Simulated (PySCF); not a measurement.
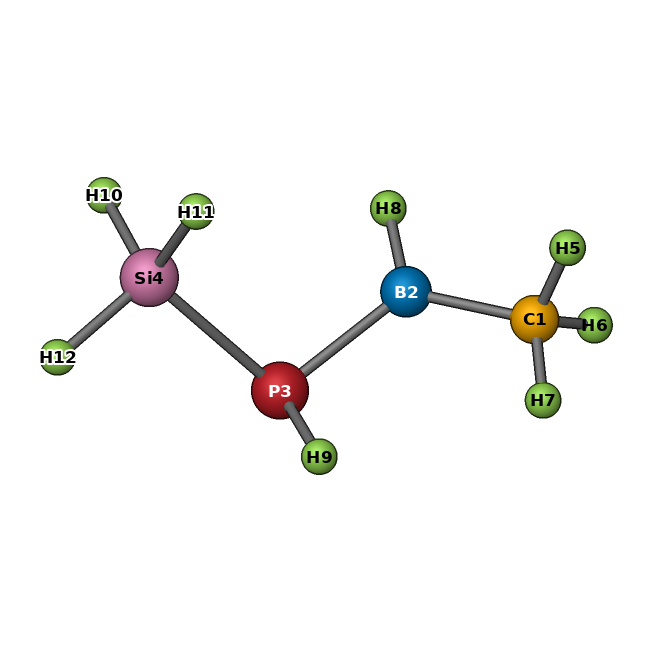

The questions are on IAO charges. The computed structure is the end point of a GFN2-xTB optimisation. No frequency run is at hand to confirm it as a minimum. Properties computed with PBE0/pcSseg-1, gas phase (PySCF 2.14.0).

Question: Which atom carries the highest charge (most positive or least negative)?

Answer: Si4 (0.44 e).

Question: And the lowest?

Answer: C1 (−0.56 e).

List the IAO charges.

```tsv
atom	value (e)
C1	−0.56
B2	−0.06
P3	0.01
Si4	0.44
H5	0.17
H6	0.17
H7	0.14
H8	0.02
H9	−0.01
H10	−0.10
H11	−0.12
H12	−0.10
```

The geometry is semi-empirical. Around B, P, Si such bond lengths and angles can be off by a tenth of an ångström or more and by several degrees, and values that hang on the shape move with them.

Run time: a run of the PBE0/pcSseg-1 NMR shielding calculation behind this (12 atoms in its input) took 17 s (wall time) on one thread of Arm Neoverse V1, with a peak memory of 0.58 GiB. The host was shared, so the time is rough.
